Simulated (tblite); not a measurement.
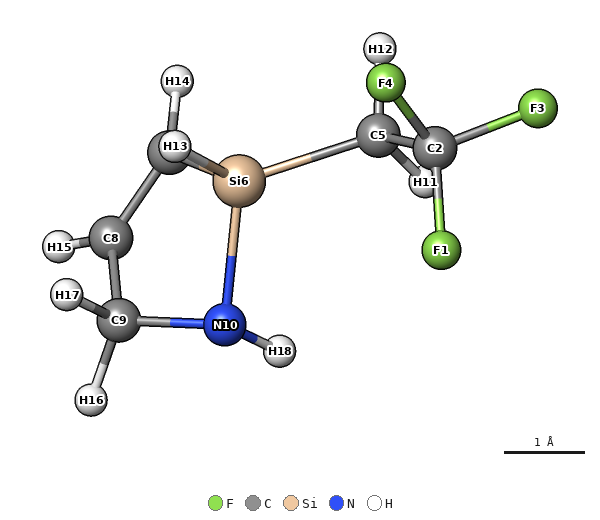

The structure as given in the input (ball-and-stick view, seen at a tilt; atoms are numbered from 1 in the order of the input).

# C5H8F3NSi: geometry relaxation (part 1 of 2)

- system: C5H8F3NSi
- method: GFN2-xTB geometry optimisation, gas phase (tblite 0.8.0)

It belongs to a series of runs on one base structure; here: constitutional isomer.

Input file:
```
{"job": {"kind": "relax", "xc": "GFN2-xTB", "basis": "xTB"}, "charge": 0, "multiplicity": 1}
F      2.498600    -0.286900    -2.120600
C      2.725100    -0.233500    -0.772800
F      3.897500     0.484200    -0.543600
F      2.956500    -1.506400    -0.284100
C      1.648000     0.393900     0.057000
Si     0.015300    -0.431500    -0.074800
C     -1.251000     0.308900     1.088600
C     -2.352200     0.312600     0.377900
C     -2.230300    -0.228100    -0.981500
N     -0.936900     0.059600    -1.546700
H      1.561400     1.459800    -0.276300
H      1.969600     0.382600     1.132000
H      0.022100    -1.873600     0.031500
H     -1.081200     0.639800     2.106000
H     -3.312700     0.699900     0.787100
H     -3.061700     0.098600    -1.649200
H     -2.256600    -1.354600    -0.903800
H     -0.820200     1.081000    -1.703000
```

The first line tells a small driver script what to run in tblite; the rest is the geometry in Å.

Run on 1 CPU thread, shared host.

Run as:
```bash
OMP_NUM_THREADS=1 python <driver script> task.json out
```

What the program printed:
```
step      E/eV     max force
  0    -914.37627    2.508
  1    -914.69247    1.208
  2    -914.78386    0.772
  3    -914.83083    0.545
  4    -914.86359    0.340
  5    -914.88788    0.431
  6    -914.93008    0.467
  7    -914.96568    0.419
  8    -915.00289    0.375
  9    -915.03258    0.373
 10    -915.05572    0.422
 11    -915.07418    0.381
 12    -915.09161    0.272
 13    -915.10766    0.254
 14    -915.12266    0.282
 15    -915.13633    0.315
 16    -915.14911    0.295
 17    -915.16173    0.250
 18    -915.17425    0.248
 19    -915.18691    0.315
 20    -915.20063    0.358
 21    -915.20487    0.813
 22    -915.22552    0.347
 23    -915.23738    0.310
 24    -915.25370    1.254
 25    -915.26825    0.552
 26    -915.27951    0.362
 27    -915.28539    1.484
 28    -915.30416    0.382
 29    -915.31161    0.381
 30    -915.32632    0.955
 31    -915.33875    0.236
 32    -915.34947    0.222
 33    -915.36716    0.679
 34    -915.37832    0.330
 35    -915.38415    0.217
 36    -915.39427    0.334
 37    -915.39841    0.150
 38    -915.40198    0.129
 39    -915.40599    0.124
 40    -915.40918    0.117
 41    -915.41175    0.093
 42    -915.41371    0.089
 43    -915.41549    0.074
 44    -915.41699    0.096
 45    -915.41850    0.127
 46    -915.42036    0.140
 47    -915.42258    0.129
 48    -915.42474    0.115
 49    -915.42663    0.146
 50    -915.42846    0.167
 51    -915.43038    0.146
 52    -915.43232    0.096
 53    -915.43398    0.083
 54    -915.43530    0.094
 55    -915.43649    0.112
 56    -915.43769    0.085
 57    -915.43879    0.070
 58    -915.43969    0.071
 59    -915.44041    0.077
 60    -915.44096    0.076
 61    -915.44136    0.050
 62    -915.44166    0.039
 63    -915.44196    0.034
 64    -915.44235    0.050
 65    -915.44286    0.056
 66    -915.44333    0.049
 67    -915.44368    0.051
 68    -915.44394    0.041
 69    -915.44415    0.037
 70    -915.44434    0.031
 71    -915.44449    0.029
 72    -915.44462    0.035
 73    -915.44475    0.027
 74    -915.44488    0.023
 75    -915.44500    0.026
 76    -915.44511    0.032
 77    -915.44523    0.036
 78    -915.44536    0.028
 79    -915.44551    0.022
 80    -915.44565    0.032
 81    -915.44576    0.035
 82    -915.44587    0.029
 83    -915.44601    0.027
 84    -915.44618    0.024
 85    -915.44633    0.038
 86    -915.44644    0.044
 87    -915.44651    0.039
 88    -915.44658    0.026
 89    -915.44665    0.018
 90    -915.44670    0.012
 91    -915.44673    0.011
 92    -915.44675    0.009
```

Trajectory as extended XYZ (Å, eV, eV/Å), 12 of the 93 frames kept, from step=0 to step=92:
```
18
Properties=species:S:1:pos:R:3:forces:R:3 step=0 energy=-914.37627
F     2.4986   -0.2869   -2.1206    0.4470  -0.0600   1.7000
C     2.7251   -0.2335   -0.7728    0.4880  -0.0330   0.8380
F     3.8975    0.4842   -0.5436   -0.8440  -1.0170  -0.7820
F     2.9565   -1.5064   -0.2841    0.0630   1.0480  -1.0360
C     1.6480    0.3939    0.0570    1.0850   1.5350   0.2010
Si    0.0153   -0.4315   -0.0748   -1.1610   0.1050  -1.4200
C    -1.2510    0.3089    1.0886    1.2880  -0.0970   0.6350
C    -2.3522    0.3126    0.3779   -1.8840   0.8400   1.4270
C    -2.2303   -0.2281   -0.9815   -1.3490  -0.7700  -1.2760
N    -0.9369    0.0596   -1.5467    1.4900   0.1370   1.4180
H     1.5614    1.4598   -0.2763    0.2150  -0.7610   0.3960
H     1.9696    0.3826    1.1320   -0.0270   0.0400  -1.1290
H     0.0221   -1.8736    0.0315    0.1560  -0.3430  -0.1120
H    -1.0812    0.6398    2.1060   -0.4630  -0.0020  -0.2420
H    -3.3127    0.6999    0.7871    0.5990  -0.4380  -0.5740
H    -3.0617    0.0986   -1.6492    0.5010  -0.1890   0.3000
H    -2.2566   -1.3546   -0.9038   -0.3490   0.9070  -0.2060
H    -0.8202    1.0810   -1.7030   -0.2550  -0.9030  -0.1380
18
Properties=species:S:1:pos:R:3:forces:R:3 step=8 energy=-915.00289
F     2.4742   -0.2693   -2.0200    0.1030   0.0160  -0.0820
C     2.7775   -0.2154   -0.7137   -0.1740   0.0840  -0.0650
F     3.9888    0.3918   -0.6337   -0.3350  -0.1500   0.0110
F     2.9855   -1.4958   -0.3363   -0.0990   0.3210   0.0680
C     1.7050    0.4796    0.0720    0.1490  -0.1840   0.0670
Si    0.0318   -0.4335   -0.0723    0.0950   0.3000  -0.1330
C    -1.2543    0.2766    1.1163   -0.1700   0.0350   0.0600
C    -2.4000    0.3031    0.4457   -0.0790  -0.0050  -0.2610
C    -2.3004   -0.2092   -0.9660    0.1370  -0.1560  -0.2160
N    -0.9404   -0.0043   -1.4484    0.1690  -0.0450  -0.0280
H     1.6462    1.5277   -0.2428    0.0970  -0.3350   0.0270
H     2.0099    0.4439    1.1128    0.0690   0.1140   0.0680
H     0.1083   -1.9038   -0.0418    0.1430   0.2040   0.0130
H    -1.1790    0.6439    2.1223    0.0470  -0.1020   0.1300
H    -3.3595    0.6586    0.7838    0.0150  -0.0310   0.1870
H    -3.0227    0.1718   -1.6832   -0.1120   0.3280   0.1440
H    -2.4349   -1.2930   -0.9455   -0.1470  -0.1230   0.0760
H    -0.8445    0.9337   -1.8256    0.0920  -0.2710  -0.0660
18
Properties=species:S:1:pos:R:3:forces:R:3 step=17 energy=-915.16173
F     2.4308   -0.2483   -2.0047   -0.0600  -0.0780  -0.0390
C     2.7620   -0.2160   -0.7024   -0.1450   0.1430  -0.0490
F     3.9826    0.3629   -0.6683   -0.0040  -0.1540   0.0910
F     2.9308   -1.4956   -0.3225    0.0610   0.2060  -0.0220
C     1.7565    0.5223    0.1212   -0.0630  -0.0550  -0.0800
Si    0.0513   -0.3432   -0.0411    0.2400  -0.0620  -0.0350
C    -1.2850    0.2697    1.1303   -0.0300  -0.0570   0.0640
C    -2.4245    0.2677    0.4538   -0.0270   0.0060  -0.1500
C    -2.3420   -0.1770   -0.9747    0.1190   0.0560  -0.1030
N    -0.9564   -0.1286   -1.4321    0.0620   0.1680   0.0570
H     1.7494    1.5506   -0.2356   -0.0240  -0.0140   0.0550
H     2.1229    0.5129    1.1469   -0.1410   0.0040  -0.0610
H     0.3106   -1.7835   -0.0462   -0.0030  -0.1280   0.2000
H    -1.2618    0.5457    2.1653    0.1570   0.0250   0.1500
H    -3.3896    0.5553    0.8367   -0.0610  -0.0470   0.0870
H    -2.9953    0.3914   -1.6323   -0.0530   0.1060  -0.0400
H    -2.6661   -1.2245   -1.0132    0.0100   0.0120  -0.0370
H    -0.7848    0.6446   -2.0577   -0.0390  -0.1310  -0.0880
18
Properties=species:S:1:pos:R:3:forces:R:3 step=25 energy=-915.26825
F     2.3803   -0.2545   -2.0147    0.0330  -0.0080   0.0360
C     2.7226   -0.1923   -0.7138   -0.0590   0.0680   0.0230
F     3.9594    0.3458   -0.6806   -0.0110   0.0190  -0.0640
F     2.8798   -1.4647   -0.3061    0.0060   0.0600  -0.0470
C     1.7315    0.5645    0.1056    0.0910  -0.0820  -0.0140
Si    0.0566   -0.3487   -0.0199    0.4520   0.1380  -0.2850
C    -1.2783    0.2216    1.1433   -0.0120   0.0010   0.0200
C    -2.4162    0.2402    0.4696   -0.0830  -0.0820  -0.1670
C    -2.3381   -0.0923   -0.9883    0.1050   0.0020  -0.1160
N    -0.9409   -0.0793   -1.3875   -0.0770  -0.0030   0.2640
H     1.7463    1.6014   -0.2202   -0.1120  -0.0480  -0.0540
H     2.0953    0.5302    1.1292   -0.0510   0.0260   0.0390
H     0.4165   -1.7610    0.1442   -0.1250  -0.1590   0.0350
H    -1.2119    0.4472    2.1845   -0.0480   0.0010   0.2780
H    -3.3888    0.4363    0.8803   -0.1710   0.1110   0.0970
H    -2.9407    0.5804   -1.6015    0.0280   0.1010   0.0410
H    -2.7456   -1.1042   -1.1235   -0.0190  -0.0070  -0.0390
H    -0.7366    0.3359   -2.2770    0.0540  -0.1390  -0.0480
18
Properties=species:S:1:pos:R:3:forces:R:3 step=33 energy=-915.36716
F     2.3405   -0.2472   -2.0221    0.0190   0.1210   0.0150
C     2.7162   -0.1499   -0.7302   -0.0570  -0.0860   0.0050
F     3.9597    0.3711   -0.7450   -0.1200   0.0420   0.0050
F     2.8619   -1.4203   -0.3141    0.1520  -0.0670   0.0500
C     1.7290    0.5941    0.0994   -0.0610  -0.0670  -0.0760
Si    0.0900   -0.3691   -0.0091   -0.0500   0.0140   0.0930
C    -1.2662    0.1681    1.1508   -0.1570  -0.0490   0.1330
C    -2.4078    0.1939    0.4803   -0.0490   0.1100  -0.1450
C    -2.3149   -0.0041   -1.0021    0.0220   0.0470  -0.0580
N    -0.9034    0.0207   -1.3463    0.0830  -0.1590  -0.5590
H     1.6658    1.6185   -0.2561    0.0340  -0.0200   0.0510
H     2.0614    0.5769    1.1354    0.1190   0.1070  -0.1410
H     0.3965   -1.7724    0.3140    0.0600  -0.1030  -0.1250
H    -1.2261    0.3045    2.2149   -0.0010   0.0160   0.0640
H    -3.3819    0.3839    0.9100    0.0360  -0.0060  -0.0540
H    -2.8432    0.8002   -1.5320    0.0230  -0.0760   0.0290
H    -2.7913   -0.9602   -1.2833    0.0980   0.1540   0.0520
H    -0.6949   -0.1023   -2.3409   -0.1490   0.0220   0.6620
18
Properties=species:S:1:pos:R:3:forces:R:3 step=42 energy=-915.41371
F     2.3358   -0.2364   -2.0304    0.0010  -0.0290   0.0320
C     2.7124   -0.1514   -0.7397    0.0120   0.0250   0.0100
F     3.9320    0.4228   -0.7513    0.0120   0.0230  -0.0310
F     2.9182   -1.4162   -0.3291    0.0090   0.0110  -0.0300
C     1.7216    0.5779    0.0988   -0.0060   0.0120  -0.0050
Si    0.0796   -0.3934    0.0377   -0.0050   0.0400   0.0510
C    -1.3029    0.1360    1.1824   -0.0250   0.0280  -0.0060
C    -2.4240    0.2200    0.4792    0.0130   0.0200  -0.0620
C    -2.3013    0.0346   -0.9998   -0.0020  -0.0310  -0.0370
N    -0.8866    0.0054   -1.3199   -0.0210  -0.0240   0.0070
H     1.6508    1.5942   -0.2811   -0.0730  -0.0160  -0.0190
H     2.1180    0.6238    1.1101   -0.0310  -0.0460  -0.0090
H     0.4007   -1.8136    0.2537    0.0480  -0.0480   0.0100
H    -1.2748    0.2746    2.2482   -0.0280  -0.0490   0.0050
H    -3.4091    0.4137    0.8807    0.0630   0.0530  -0.0040
H    -2.8076    0.8462   -1.5390    0.0820  -0.0130   0.0310
H    -2.7851   -0.9055   -1.2973   -0.0740  -0.0070   0.0340
H    -0.6863   -0.2265   -2.2796    0.0250   0.0520   0.0230
18
Properties=species:S:1:pos:R:3:forces:R:3 step=50 energy=-915.42846
F     2.3298   -0.2497   -2.0419   -0.0030  -0.0310   0.0220
C     2.7061   -0.1425   -0.7536    0.0090   0.0450   0.0080
F     3.9053    0.4736   -0.7711    0.0180   0.0260  -0.0480
F     2.9594   -1.3968   -0.3340   -0.0330   0.0370  -0.0320
C     1.6975    0.5611    0.0863    0.0220   0.0130   0.0520
Si    0.0763   -0.4370    0.0698   -0.0100   0.0220  -0.0010
C    -1.3142    0.1186    1.1954   -0.0130  -0.0410  -0.0010
C    -2.4189    0.2520    0.4734    0.0100  -0.0110  -0.0140
C    -2.2861    0.0451   -1.0009   -0.0260   0.0210  -0.0230
N    -0.8707   -0.0273   -1.2949   -0.0330  -0.0950  -0.1330
H     1.5784    1.5735   -0.2944    0.0210  -0.0510   0.0060
H     2.1030    0.6119    1.0920    0.0160   0.0420   0.0420
H     0.4402   -1.8471    0.2648   -0.0180  -0.0790   0.0580
H    -1.3082    0.2327    2.2648    0.0060   0.0010  -0.0090
H    -3.4000    0.4852    0.8617    0.0390   0.0380   0.0080
H    -2.7467    0.8674   -1.5615   -0.0030  -0.0050   0.0300
H    -2.8143   -0.8807   -1.2764    0.0340   0.0350  -0.0310
H    -0.6457   -0.2337   -2.2561   -0.0370   0.0330   0.0670
```

The GFN2-xTB geometry optimisation behind this (18 atoms in its input) took 0.71 s of wall time on one thread of Arm Neoverse V2, with a peak memory of 0.18 GiB. The machine was shared with other jobs.
